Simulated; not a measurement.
```yaml
atoms:
  - { symbol: O, position_ang: [-0.5688, 0.8404, 1.7261] }
  - { symbol: C, position_ang: [-0.3058, -0.1279, 0.9048] }
  - { symbol: B, position_ang: [-0.3029, -1.5680, 0.4925] }
  - { symbol: C, position_ang: [0.5395, -1.3233, -0.8304] }
  - { symbol: C, position_ang: [-0.2453, -0.0837, -0.5185] }
  - { symbol: Al, position_ang: [0.1941, 2.0187, 0.5925] }
  - { symbol: H, position_ang: [-1.1411, -2.3832, 0.7168] }
  - { symbol: H, position_ang: [0.2435, -1.8704, -1.7230] }
  - { symbol: H, position_ang: [1.6165, -1.2154, -0.7515] }
  - { symbol: H, position_ang: [-0.9165, 0.4460, -1.1958] }
  - { symbol: H, position_ang: [1.7443, 2.2115, 0.7863] }
  - { symbol: H, position_ang: [-0.7802, 2.9999, -0.1660] }
```

Geometry: PBE0-D4/def2-TZVP.

Theory: RKS PBE0-D4/def2-TZVPP.

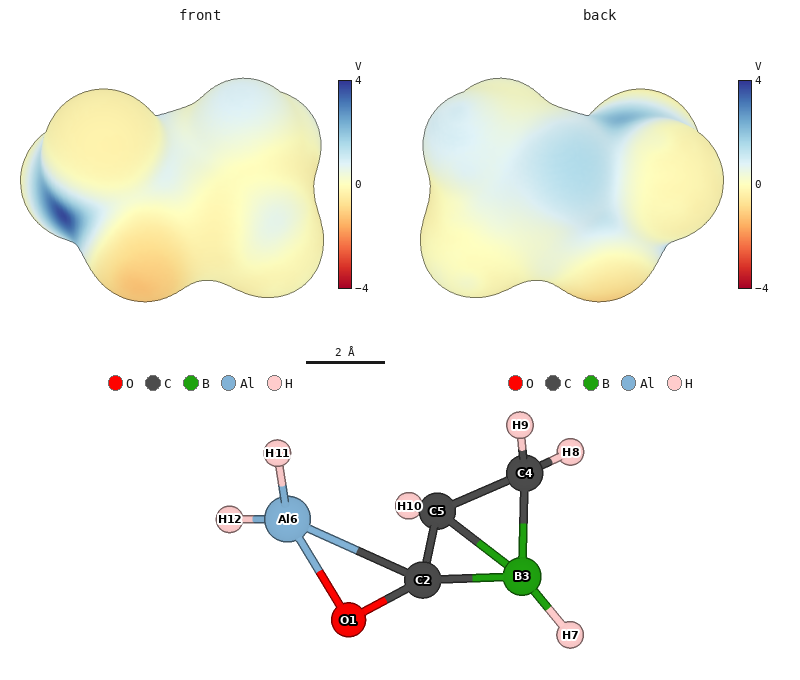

C₃H₆AlBO. The molecular electrostatic potential painted on the density surface at 0.002 e/bohr³, seen from the front and from behind; red is negative and blue positive. The bare structure is drawn below in the same view.

### Where is the surface potential most negative and most positive?

The most negative region (about −1.2 V, or −28 kcal/mol for a unit charge) lies over O1, the most positive (about +3.4 V, or +78 kcal/mol for a unit charge) over Al6. O1 is a likely acceptor of a hydrogen bond.

Timing: the PBE0-D4/def2-TZVPP single point behind this (12 atoms in its input) took 3.5 s of wall time on 4 threads of Arm Neoverse V2. Command: `dft run in.yaml --threads 4 --pin off --events-out ev --progress --plain --max-ram 10444MiB`. The host was shared with other jobs. The program was a development build.
